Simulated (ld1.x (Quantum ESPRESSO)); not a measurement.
**Os: pseudopotential generation**

- system: osmium (Os, Z = 76), core [Xe] 4f14, reference valence 5d6 6s1.5 6p0 (an ion of charge +0.5), valence charge 8.
- method: RRKJ potential, BP86, scalar-relativistic, made with ld1.x (Quantum ESPRESSO) 7.5

The input:
```
 &input
   title='Os', zed=76., rel=1, dft='BP', iswitch=3,
   config='[Xe] 4f14 5d6 6s1.5 6p0',
   nld=3, rlderiv=3.10, eminld=-3.0, emaxld=5.0, deld=0.02
 /
 &inputp
   pseudotype=2, tm=.false., lloc=2,
   nlcc=.true.,
   file_pseudopw='Os.UPF', file_wfcaegen='ae.wfc', file_wfcncgen='nc.wfc', file_beta='beta', file_chi='chi'
 /
3
6S  1  0   1.50   0.00  2.35  2.35  0.0
6P  2  1   0.00   0.00  2.85  2.85  0.0
5D  3  2   6.00   0.00  2.45  2.45  0.0
 &test
   configts(1)='5d6 6s1.5 6p0'
 /
```

Hardware: 1 CPU thread, shared host.

Command:
```bash
ld1.x < Os.in > Os.out
```

The program's output:
```
     Program LD1 v.7.5
     --------------------------- All-electron run ----------------------------

     Os
     scalar relativistic calculation

     atomic number is 76.00
     dft =BP   lsd =0 sic =0 latt =0  beta=0.20 tr2=1.0E-14
     Exchange-correlation= BP
                           (   1   1   1   1   0   0   0)
     mesh =1275 r(mesh) =  98.91557 a.u. xmin = -7.00 dx = 0.01250
     1 Ry =  13.60569312 eV, c = 137.03599908

     n l     nl                  e(Ry)          e(Ha)          e(eV)
     1 0     1S 1( 2.00)     -5431.1134     -2715.5567    -73894.0628
     2 0     2S 1( 2.00)      -946.0921      -473.0461    -12872.2391
     2 1     2P 1( 6.00)      -823.7652      -411.8826    -11207.8968
     3 0     3S 1( 2.00)      -220.4016      -110.2008     -2998.7166
     3 1     3P 1( 6.00)      -184.4884       -92.2442     -2510.0919
     4 0     4S 1( 2.00)       -46.7427       -23.3714      -635.9673
     4 1     4P 1( 6.00)       -34.9656       -17.4828      -475.7310
     3 2     3D 1(10.00)      -144.3868       -72.1934     -1964.4823
     5 0     5S 1( 2.00)        -7.0274        -3.5137       -95.6121
     5 1     5P 1( 6.00)        -4.0338        -2.0169       -54.8824
     4 2     4D 1(10.00)       -20.3503       -10.1752      -276.8803
     4 3     4F 1(14.00)        -4.1172        -2.0586       -56.0172
     5 2     5D 1( 6.00)        -0.7506        -0.3753       -10.2120
     6 0     6S 1( 1.50)        -0.7154        -0.3577        -9.7330
     6 1     6P 1( 0.00)        -0.3045        -0.1523        -4.1429

     final scf error:  1.8E-15 reached in  30 iterations

     Etot =  -34511.586002 Ry,  -17255.793001 Ha, -469554.048334 eV

     Ekin =   38261.162362 Ry,   19130.581181 Ha,  520569.633626 eV
     Encl =  -85515.814388 Ry,  -42757.907194 Ha,-1163501.927725 eV
     Eh   =   13423.339604 Ry,    6711.669802 Ha,  182633.839333 eV
     Exc  =    -680.273580 Ry,    -340.136790 Ha,   -9255.593567 eV

     normalization and overlap integrals

     s(1S/1S) =  1.000000  <r> =   0.0177  <r2> =    0.0004  r(max) =   0.0110
     s(2S/2S) =  1.000000  <r> =   0.0749  <r2> =    0.0066  r(max) =   0.0636
     s(2P/2P) =  1.000000  <r> =   0.0673  <r2> =    0.0055  r(max) =   0.0520
     s(3S/3S) =  1.000000  <r> =   0.1939  <r2> =    0.0430  r(max) =   0.1794
     s(3P/3P) =  1.000000  <r> =   0.1945  <r2> =    0.0439  r(max) =   0.1772
     s(4S/4S) =  1.000000  <r> =   0.4318  <r2> =    0.2104  r(max) =   0.4042
     s(4P/4P) =  1.000000  <r> =   0.4594  <r2> =    0.2400  r(max) =   0.4250
     s(3D/3D) =  1.000000  <r> =   0.1762  <r2> =    0.0364  r(max) =   0.1450
     s(5S/5S) =  1.000000  <r> =   1.0057  <r2> =    1.1357  r(max) =   0.9110
     s(5P/5P) =  1.000000  <r> =   1.1694  <r2> =    1.5494  r(max) =   1.0323
     s(4D/4D) =  1.000000  <r> =   0.4890  <r2> =    0.2768  r(max) =   0.4357
     s(4F/4F) =  1.000000  <r> =   0.5565  <r2> =    0.3822  r(max) =   0.4042
     s(5D/5D) =  1.000000  <r> =   1.7861  <r2> =    3.8227  r(max) =   1.3590
     s(6S/6S) =  1.000000  <r> =   2.8577  <r2> =    9.2629  r(max) =   2.4455
     s(6P/6P) =  1.000000  <r> =   3.9796  <r2> =   18.2415  r(max) =   3.2601

     ------------------------ End of All-electron run ------------------------

     --------------------- Generating NC pseudopotential ---------------------

      Generating local pot.: lloc=2, matching radius rcloc =   2.4500

      Computing core charge for nlcc:

       r > 1.31 : true rho core
       r < 1.31 : rho core = a sin(br)/r    a=  11.14  b=   1.98

      Integrated core pseudo-charge :  10.30

      Wfc   6S  rcut= 2.326  Estimated cut-off energy=       22.64 Ry
     l=   0 Node at 0.80393783
      This function has    1 nodes for 0 < r <    2.326

 %%%%%%%%%%%%%%%%%%%%%%%%%%%%%%%%%%%%%%%%%%%%%%%%%%%%%%%%%%%%%%%%%%%%%%%%%%%%%%
     Error in routine compute_phi (1):
     phi has nodes before r_c
 %%%%%%%%%%%%%%%%%%%%%%%%%%%%%%%%%%%%%%%%%%%%%%%%%%%%%%%%%%%%%%%%%%%%%%%%%%%%%%

     stopping ...
```

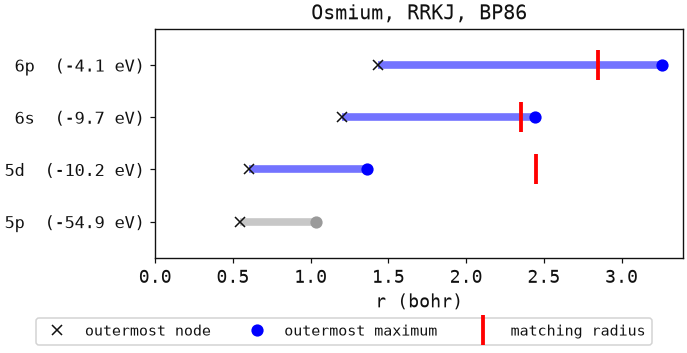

Fig. 1: Outer shells of the all-electron reference atom: each bar runs from the outermost node (or the nucleus) to the outermost maximum of u(r); the tick is the radius chosen for the pseudo-wave. Shells without a tick have no pseudo-wave of their own. Levels, nodes and maxima are from ld1.x, scalar-relativistic.

- Radii against the shells: 5d: 2.45 bohr, outside the maximum; 6s: 2.35 bohr, between node and maximum; 6p: 2.85 bohr, between node and maximum.

What the run reported:

- outcome: ended with an error

Diagnosis:

The generator stopped with the message “compute_phi: phi has nodes before r_c”. In words: the RRKJ expansion in Bessel functions gave a pseudo-wave with a node inside its radius.

The calculation behind this lasted 0.15 s of wall time on one thread (processor not recorded).
